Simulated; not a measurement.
# Honeycomb InP monolayer in a perpendicular field

Aim: how the honeycomb InP monolayer screens a field along its normal, and what the field does to its bands. A positive field points along +c.

Calculated with an electronic-structure code; plane-wave DFT, PBE-D3(BJ), built-in PAW.

## 1. Starting point

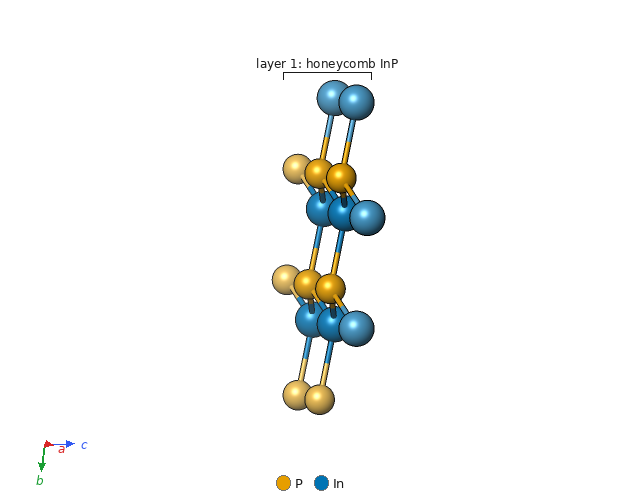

Start, viewed from the side, with the c axis across the page; phosphorus orange, indium blue. 2×2×1 cells are drawn. Some periodic images of atoms are drawn too.

The cell holds 2 atoms: 1 P and 1 In. Cell: a = 4.250 Å, b = 4.250 Å, c = 32.000 Å, α = 90.0°, β = 90.0°, γ = 120.0°. Vacuum lies along c.

## 2. Relaxation

The starting cell is a guess, so the in-plane lattice and the atoms are relaxed first, with the slab cut off from its images along the normal.

File input.yaml:

```yaml
crystal:
  lattice:
    - [4.25, 0.0, 0.0]
    - [-2.125, 3.6806079661, 0.0]
    - [0.0, 0.0, 31.9999999995]
  atoms:
    - { symbol: P, position: [0.6666666667, 0.3333333333, 0.4921875] }
    - { symbol: In, position: [0.3333333333, 0.6666666667, 0.5078125] }
  periodic: [true, true, false]
kpoints:
  mp_grid: { grid: [12, 12, 1] }
hamiltonian:
  xc: pbe
  dispersion: d3bj
scf:
  occupations: { method: fermi_dirac, width: 0.05 }
  convergence: { dr2_threshold: 1.0e-09 }
relax:
  f_tol: 0.004
  max_steps: 90
  cell: {}
output:
  write_potential: true
  write_density: true
  volumetric_format: npy
```

On the command line:

```console
$ dft run input.yaml --threads 2 --pin off --max-ram 3072MiB --backend cpu --events-out ev --progress --plain --runs-dir out
```

Numbers of over 12 decimals in the logs are rounded to 6 here.

Output:

```text
Warning: relax.cell: scf.convergence.dr2_threshold = 1e-9 eV is looser than the 1.81405895691e-10 eV advised for a relaxation that steers and ends on the stress (1e-10 eV for each atom of the cell: 2, times the square of relax.cell.stress_2d_tol = 0.05 N/m over 10.5 Å (the atoms' height at the walk's start and 5 Å past either face), 4.762e-2 GPa, over a crystal's default 0.05). What an SCF threshold leaves in a stress goes as its square root, and in the free energy as the threshold itself, and one threshold admits the most on a small cell: [figures from the program's tests cut] Set scf.convergence.dr2_threshold to 1.81405895691e-10 eV or tighter. [rest of the remark cut]
Engine: dft, aarch64-unknown-linux-gnu
Pseudopotentials: kind: paw
Pseudopotential: P, paw, valence charge 5, recommended cutoff 420 eV (normal), P.paw
Pseudopotential: In, paw, valence charge 13, recommended cutoff 420 eV (normal), In.paw
Functional definition: PBE
  parameter kappa = 0.804
  parameter beta = 0.066725
  exchange = pbe_x(kappa = kappa, mu = beta*pi^2/3)
  correlation = pbe_c(beta = beta)
Crystal: 2 atoms, lattice volume = 500.563 Å³
Basis set: ecut = 420 eV, 9737 PW (Γ), exchange–correlation on 60×60×432 points (8 copies of the dense FFT grid, shifted against one another)
Bands: 13, of which v1, the nominal top of the filled ones, is band 9 counted from 1 (8 counted from 0)
Symmetry: 6 space group operations
Space group: P3m1 (ITA 156), of the structure as read, at distance tolerance 7.9e-5 Å
k-points: 19 of 144 (time reversal used)
Non-local potential: P, projectors of the file, l = 0: 2, l = 1: 2, l = 2: 2
Non-local potential: In, projectors of the file, l = 0: 2, l = 1: 2, l = 2: 2, l = 3: 2
PAW form: soft (Blöchl's): semilocal exchange-correlation on the pseudo side does not see the compensation charge
PAW one-centre angular grid: P, 110 points (default); XC on 64 Gauss nodes
PAW one-centre angular grid: In, 590 points (default); XC on 64 Gauss nodes
Initial density: superposition of atomic densities (neutral atoms: chi_scale 0, normalization atom), corrected by the library's trained network
Initial wavefunctions: pseudopotential atomic-orbital guess
Functional: x = pbe(κ = 0.804, μ = 0.219515), c = pbe(β = 0.066725)
SCF iter   1: F=—  HF=-6353.385725 eV  |F-HF|=—  |Δ(HF+E_count)|=         —  Δρ=1.43e-3  dr2=1.66e-2  ethr=1.77e-3  ⟨swp⟩=11.0  Hψ=2341  notcnv=0
preconditioner: auto → none  [insulator: Δε(μ)=0.883 eV  Ē_g=13.777 eV  σ=0.050 eV  W_gap=1.00  n_scr=14 (ndim 8)  ℏωp=7.0 eV  f_vac=0.834  D(μ)=0.00/eV (n_scr^D=0)  ε∞_Penn≈1.3]
SCF iter   2: F=—  HF=-6353.385548 eV  |F-HF|=—  |Δ(HF+E_count)|=   1.77e-4  Δρ=4.94e-4  dr2=1.50e-3  ethr=9.25e-5  ⟨swp⟩=4.1  Hψ=728  notcnv=0
SCF iter   3: F=—  HF=-6353.386548 eV  |F-HF|=—  |Δ(HF+E_count)|=   1.00e-3  Δρ=2.02e-4  dr2=3.06e-4  ethr=8.36e-6  ⟨swp⟩=3.1  Hψ=555  notcnv=0
SCF iter   4: F=—  HF=-6353.386861 eV  |F-HF|=—  |Δ(HF+E_count)|=   3.13e-4  Δρ=6.58e-5  dr2=4.68e-5  ethr=1.70e-6  ⟨swp⟩=3.3  Hψ=525  notcnv=0
SCF iter   5: F=—  HF=-6353.386889 eV  |F-HF|=—  |Δ(HF+E_count)|=   2.80e-5  Δρ=3.97e-5  dr2=5.47e-5  ethr=2.60e-7  ⟨swp⟩=2.6  Hψ=446  notcnv=0
SCF iter   6: F=—  HF=-6353.386880 eV  |F-HF|=—  |Δ(HF+E_count)|=   8.86e-6  Δρ=9.50e-6  dr2=5.01e-7  ethr=2.60e-7  ⟨swp⟩=3.2  Hψ=422  notcnv=0
SCF iter   7: F=—  HF=-6353.386842 eV  |F-HF|=—  |Δ(HF+E_count)|=   3.79e-5  Δρ=3.57e-6  dr2=5.69e-8  ethr=2.79e-9  ⟨swp⟩=3.3  Hψ=519  notcnv=0
SCF iter   8: F=—  HF=-6353.386842 eV  |F-HF|=—  |Δ(HF+E_count)|=   1.47e-8  Δρ=9.05e-7  dr2=4.57e-9  ethr=3.16e-10  ⟨swp⟩=2.4  Hψ=452  notcnv=0
SCF iter   9: F=-6353.386842 eV  HF=-6353.386842 eV  |F-HF|=2.58e-10  |Δ(HF+E_count)|=   5.08e-9  Δρ=1.20e-7  dr2=1.47e-10  ethr=5.56e-12  ⟨swp⟩=11.7  Hψ=1869  notcnv=0
SCF 1 converged in 9 iterations: F = -6353.386842 eV  dr2 = 1.47e-10
  greatest PAW one-centre occupation: 0.982 electrons in one spin orbital (limit 2), on the In atom at site 1 (counted from 0), in its partial waves of l = 2
relax step   1: F+E_penalty+E_count = -6353.38684235 eV  Δ(F+E_penalty+E_count) = +0.000e0 eV  max|allowed force component| = 5.385e-2 eV/Å  Δτ_max = 0.0000 Å  P = -0.800 N/m  Ω = 500.563 Å³  fix = [c, alpha, beta]  reactions: c +0.000 N/m  (9 SCF iters, accepted)
Crystal: 2 atoms, lattice volume = 493.725 Å³
Basis set: ecut = 420 eV, 9593 PW (Γ), exchange–correlation on 60×60×432 points (8 copies of the dense FFT grid, shifted against one another)
Initial density: handed on by an earlier stage of this run
Initial wavefunctions: those handed on with the density
iter 1 solved again at ethr=6.73e-6 eV; its pass at ethr=3.10e-3 eV (dr2=1.21e-3 eV) is discarded
SCF iter   1: F=—  HF=-6353.394902 eV  |F-HF|=—  |Δ(HF+E_count)|=         —  Δρ=3.24e-4  dr2=1.35e-3  ethr=6.73e-6  ⟨swp⟩=3.4  Hψ=2212  notcnv=0
preconditioner: auto → none  [insulator: Δε(μ)=1.058 eV  Ē_g=13.834 eV  σ=0.050 eV  W_gap=1.00  n_scr=16 (ndim 8)  ℏωp=7.1 eV  f_vac=0.831  D(μ)=0.00/eV (n_scr^D=0)  ε∞_Penn≈1.3]
SCF iter   2: F=—  HF=-6353.394708 eV  |F-HF|=—  |Δ(HF+E_count)|=   1.93e-4  Δρ=2.13e-4  dr2=9.98e-4  ethr=6.73e-6  ⟨swp⟩=3.0  Hψ=457  notcnv=0
SCF iter   3: F=—  HF=-6353.394549 eV  |F-HF|=—  |Δ(HF+E_count)|=   1.59e-4  Δρ=8.56e-5  dr2=1.47e-4  ethr=5.54e-6  ⟨swp⟩=3.2  Hψ=433  notcnv=0
SCF iter   4: F=—  HF=-6353.394524 eV  |F-HF|=—  |Δ(HF+E_count)|=   2.49e-5  Δρ=4.01e-5  dr2=7.40e-6  ethr=8.17e-7  ⟨swp⟩=2.8  Hψ=420  notcnv=0
SCF iter   5: F=—  HF=-6353.394534 eV  |F-HF|=—  |Δ(HF+E_count)|=   9.59e-6  Δρ=1.06e-5  dr2=4.27e-7  ethr=4.11e-8  ⟨swp⟩=2.6  Hψ=403  notcnv=0
SCF iter   6: F=—  HF=-6353.394488 eV  |F-HF|=—  |Δ(HF+E_count)|=   4.56e-5  Δρ=1.81e-6  dr2=1.17e-8  ethr=2.37e-9  ⟨swp⟩=2.6  Hψ=430  notcnv=0
SCF iter   7: F=-6353.394488 eV  HF=-6353.394488 eV  |F-HF|=4.45e-10  |Δ(HF+E_count)|=   1.72e-8  Δρ=3.33e-7  dr2=4.71e-10  ethr=5.56e-12  ⟨swp⟩=9.7  Hψ=2108  notcnv=0
SCF 2 converged in 7 iterations: F = -6353.394488 eV  dr2 = 4.71e-10
relax step   2: F+E_penalty+E_count = -6353.39448839 eV  Δ(F+E_penalty+E_count) = -7.646e-3 eV  max|allowed force component| = 1.730e-2 eV/Å  Δτ_max = 0.0005 Å  P = -0.309 N/m  Ω = 493.725 Å³  energy of the carried Pulay correction = +1.615e-4 eV  fix = [c, alpha, beta]  reactions: c -0.000 N/m  (7 SCF iters, accepted)
Crystal: 2 atoms, lattice volume = 489.379 Å³
Basis set: ecut = 420 eV, 9437 PW (Γ), exchange–correlation on 60×60×432 points (8 copies of the dense FFT grid, shifted against one another)
iter 1 solved again at ethr=2.75e-6 eV; its pass at ethr=3.10e-3 eV (dr2=4.94e-4 eV) is discarded
SCF iter   1: F=—  HF=-6353.396014 eV  |F-HF|=—  |Δ(HF+E_count)|=         —  Δρ=2.06e-4  dr2=5.60e-4  ethr=2.75e-6  ⟨swp⟩=3.3  Hψ=2224  notcnv=0
preconditioner: auto → none  [insulator: Δε(μ)=1.138 eV  Ē_g=13.859 eV  σ=0.050 eV  W_gap=1.00  n_scr=16 (ndim 8)  ℏωp=7.1 eV  f_vac=0.831  D(μ)=0.00/eV (n_scr^D=0)  ε∞_Penn≈1.3]
SCF iter   2: F=—  HF=-6353.395943 eV  |F-HF|=—  |Δ(HF+E_count)|=   7.11e-5  Δρ=1.44e-4  dr2=4.58e-4  ethr=2.75e-6  ⟨swp⟩=3.1  Hψ=459  notcnv=0
SCF iter   3: F=—  HF=-6353.395870 eV  |F-HF|=—  |Δ(HF+E_count)|=   7.32e-5  Δρ=5.56e-5  dr2=6.17e-5  ethr=2.55e-6  ⟨swp⟩=3.1  Hψ=412  notcnv=0
SCF iter   4: F=—  HF=-6353.395861 eV  |F-HF|=—  |Δ(HF+E_count)|=   8.63e-6  Δρ=2.59e-5  dr2=3.16e-6  ethr=3.43e-7  ⟨swp⟩=2.8  Hψ=437  notcnv=0
SCF iter   5: F=—  HF=-6353.395861 eV  |F-HF|=—  |Δ(HF+E_count)|=   3.60e-7  Δρ=6.62e-6  dr2=1.42e-7  ethr=1.76e-8  ⟨swp⟩=2.7  Hψ=428  notcnv=0
SCF iter   6: F=—  HF=-6353.395819 eV  |F-HF|=—  |Δ(HF+E_count)|=   4.21e-5  Δρ=1.20e-6  dr2=5.48e-9  ethr=7.86e-10  ⟨swp⟩=2.7  Hψ=458  notcnv=0
SCF iter   7: F=-6353.395819 eV  HF=-6353.395819 eV  |F-HF|=2.40e-10  |Δ(HF+E_count)|=   6.72e-9  Δρ=1.83e-7  dr2=1.53e-10  ethr=5.56e-12  ⟨swp⟩=11.4  Hψ=1878  notcnv=0
SCF 3 converged in 7 iterations: F = -6353.395819 eV  dr2 = 1.53e-10
relax step   3: F+E_penalty+E_count = -6353.39581891 eV  Δ(F+E_penalty+E_count) = -1.331e-3 eV  max|allowed force component| = 4.123e-3 eV/Å  Δτ_max = 0.0012 Å  P = +0.019 N/m  Ω = 489.379 Å³  energy of the carried Pulay correction = +2.653e-4 eV  fix = [c, alpha, beta]  reactions: c +0.000 N/m  (7 SCF iters, accepted)
[...]
relax step   4: F+E_penalty+E_count = -6353.39582180 eV  Δ(F+E_penalty+E_count) = -2.889e-6 eV  max|allowed force component| = 2.180e-4 eV/Å  Δτ_max = 0.0009 Å  P = -0.000 N/m  Ω = 489.560 Å³  energy of the carried Pulay correction = +2.609e-4 eV  fix = [c, alpha, beta]  reactions: c -0.000 N/m  (7 SCF iters, accepted)
Initial wavefunctions: pseudopotential atomic-orbital guess (no wavefunctions were taken with the density)
iter 1 solved again at ethr=5.16e-7 eV; its pass at ethr=3.10e-3 eV (dr2=9.28e-5 eV) is discarded
SCF iter   1: F=—  HF=-6353.395600 eV  |F-HF|=—  |Δ(HF+E_count)|=         —  Δρ=1.17e-5  dr2=1.18e-7  ethr=5.16e-7  ⟨swp⟩=4.9  Hψ=3399  notcnv=0
eigensolver tolerance schedule: the retry pair's looser diagonalisation over-reported the residual by 788.72 of it (diagonalisation noise at 0.15 of the residual, at the tolerance the schedule requests for it); recorded, not acted on — ethr = c·dr2/N_el stays at c = 1.0e-1
preconditioner: auto → none  [insulator: Δε(μ)=1.139 eV  Ē_g=13.850 eV  σ=0.050 eV  W_gap=1.00  n_scr=16 (ndim 8)  ℏωp=7.1 eV  f_vac=0.832  D(μ)=0.00/eV (n_scr^D=0)  ε∞_Penn≈1.3]
SCF iter   2: F=—  HF=-6353.395559 eV  |F-HF|=—  |Δ(HF+E_count)|=   4.04e-5  Δρ=5.25e-6  dr2=2.39e-8  ethr=6.53e-10  ⟨swp⟩=3.6  Hψ=628  notcnv=0
SCF iter   3: F=—  HF=-6353.395559 eV  |F-HF|=—  |Δ(HF+E_count)|=   3.93e-8  Δρ=1.37e-6  dr2=7.33e-9  ethr=1.33e-10  ⟨swp⟩=3.1  Hψ=460  notcnv=0
SCF iter   4: F=—  HF=-6353.395560 eV  |F-HF|=—  |Δ(HF+E_count)|=   2.99e-9  Δρ=6.52e-7  dr2=1.19e-8  ethr=4.07e-11  ⟨swp⟩=2.6  Hψ=454  notcnv=0
SCF iter   5: F=-6353.395559 eV  HF=-6353.395560 eV  |F-HF|=2.07e-10  |Δ(HF+E_count)|=   1.90e-9  Δρ=1.97e-7  dr2=3.41e-10  ethr=5.56e-12  ⟨swp⟩=13.2  Hψ=2300  notcnv=0
SCF 5 converged in 5 iterations: F = -6353.395559 eV  dr2 = 3.41e-10
relax step   5: F+E_penalty+E_count = -6353.39555950 eV  Δ(F+E_penalty+E_count) = +2.623e-4 eV  max|allowed force component| = 2.805e-4 eV/Å  Δτ_max = 0.0000 Å  P = -0.001 N/m  Ω = 489.560 Å³  fix = [c, alpha, beta]  reactions: c -0.000 N/m  stress off target by 7.36e-4 N/m on what of the cell is left free  SCF on the basis re-selected at this cell (its energy is not comparable with the rows above)  (5 SCF iters)
basis re-selected at this cell: Δ(F+E_penalty+E_count) = +2.623e-4 eV, ΔP = -0.000 N/m vs the last step (what re-selecting the basis moved, of the pressure what is left beyond the Pulay correction that the steps carried, after the strain that the cell walked since its last selection, with what the two solves' SCF thresholds leave and, on support functions, any second-order correction that the steps lacked; it is no m [...]
SCF converged after 5 iterations
Free energy (F): -6353.395559 eV
Harris-Foulkes:  -6353.395560 eV  (|F-HF|=2.07e-10)
Internal energy: -6353.395559 eV  (E = F + TS)
E sigma→0 (E₀):  -6353.395559 eV
Entropy (-TS):   -0.000000 eV (-0.000 meV/atom)
Fermi energy:    -4.551682 eV
--- Per-component energies (eV) ---
  E_band       = -263.139805
  E_kinetic    = 310.911712
  E_local      = -15394.084807  (includes V_loc(G=0)·N_el)
  E_nonlocal   = 401.020408
  E_hartree    = 7443.862036
  E_xc         = -275.387271
  E_vxc        = -158.056686  (∫ρ·V_xc dr)
  E_paw        = -4724.113547  (= ΣΔE_a)
  E_vpaw       = -310.654458  (= ΣTr[D̂ρ^β])
  E_aug_tail   = 0.000029  (compensation charges beyond the density's cutoff)
  E_ewald      = 5884.654652
  E_disp       = -0.258771  (pairwise vdW)
  E_smearing   = -0.000000  (= −TS)
  E_closure    = 0.000000  (closes the sum)
  Σ components = -6353.395559   (vs F -6353.395559, Δ=0.00e0)
--- Forces (eV/Å), atoms counted from 1 ---
  atom   1  P      0.00000000     0.00000000    -0.00028319
  atom   2  In    -0.00000000    -0.00000000     0.00027782
  max |Σ_I F_I| component: 5.37e-6 eV/Å
--- 2D stress c σ (N/m, compression-positive) ---
       -0.000736      -0.000000      -0.000000
       -0.000000      -0.000736       0.000000
       -0.000000       0.000000      -0.000000
  P = ½ c Tr σ = -0.0007 N/m
--- Band table (eV; the first three rows and the last of 19) ---
  k-point 0: bands = [... 5 lower, -15.2429, -7.1270, -5.3322, -5.3322, -4.0173, -1.6233, -0.3565, -0.1661]
  k-point 1: bands = [... 5 lower, -15.1836, -7.1401, -5.9342, -5.4511, -3.4639, -1.5465, -0.3136, -0.2607]
  k-point 2: bands = [... 5 lower, -15.0094, -7.5257, -6.4536, -5.7417, -2.8514, -1.4434, -0.3273, -0.0333]
  k-point 18: bands = [... 5 lower, -13.7000, -10.3000, -8.0191, -5.1565, -3.0083, 0.2588, 0.3353, 1.6384]
  the weakly bound empty levels are not read free of the cell's end (no_gap_told)
--- Relaxed structure (4 steps of the walk, 4 accepted, 1 SCFs on fresh bases) ---
  F+E_penalty+E_count = -6353.39555950 eV   max|allowed force component| = 2.805e-4 eV/Å   (the final SCF, on the basis selected at the relaxed cell)
  cell:  # Å, volume = 489.5604 Å³
    - [4.203033, 0.0, 0]
    - [-2.101517, 3.639934, 0]
    - [0, 0, 31.9999999995]
  atoms:
    - { symbol: P, position: [0.666667, 0.333333, 0.492138] }
    - { symbol: In, position: [0.333333, 0.666667, 0.507862] }
```

Wall time 33 s (2 threads of Arm Neoverse V2, shared host); peak memory 0.62 GiB; 64 s of CPU time.

Step by step:

| step | energy less that of the first step (eV) | largest force component (eV/Å) | volume (Å³) |
| --- | --- | --- | --- |
| 1 | 0.0000 | 0.0538 | 500.56 |
| 2 | -0.0076 | 0.0173 | 493.72 |
| 3 | -0.0090 | 0.0041 | 489.38 |
| 4 | -0.0090 | 0.0002 | 489.56 |
| 5* | -0.0087 | 0.0003 | 489.56 |

Relaxation steps marked * repeat the geometry before them on a plane-wave basis chosen anew for their cell, so energy and pressure can jump there.

Forces are held to the 6 operations that the run works with; a distortion that breaks them can't arise in this run.

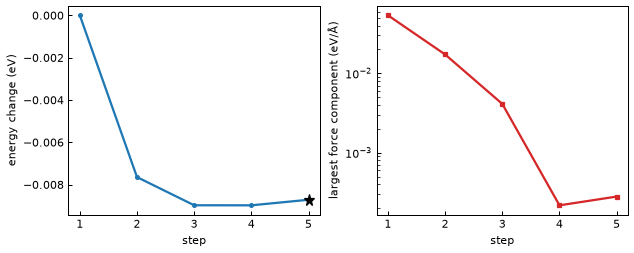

Energy and largest force along the relaxation. Stars mark steps on a basis chosen anew.

| cell as run | before | after | change |
| --- | --- | --- | --- |
| a (Å) | 4.250 | 4.203 | -1.1 % |
| b (Å) | 4.250 | 4.203 | -1.1 % |

The relaxed structure:

```cif
data_structure
_symmetry_space_group_name_H-M 'P 1'
_symmetry_Int_Tables_number 1
_cell_length_a 4.2030
_cell_length_b 4.2030
_cell_length_c 32.0000
_cell_angle_alpha 90.000
_cell_angle_beta 90.000
_cell_angle_gamma 120.000
_cell_volume 489.56
loop_
_atom_site_label
_atom_site_type_symbol
_atom_site_fract_x
_atom_site_fract_y
_atom_site_fract_z
_atom_site_occupancy
P1 P 0.66667 0.33333 0.49214 1
In2 In 0.33333 0.66667 0.50786 1
```

The lattice constant a goes from 4.250 to 4.203 Å.

(Continued in part 2 of 2.)

[Logs are printed without paths, hosts, clocks, repeated set-up lines and the standing remarks that a program may print on its own settings, such as how far it seeks lower states.]

[Hosts, paths, dates, database ids (printed as entryN), source tags and the programs' standing remarks are cut or masked in the printed files.]

[Maps of the electrostatic potential energy from the program leave out the sawtooth potential of an applied field or a dipole correction, so their vacuum need not be flat; planar profiles and work functions include it.]
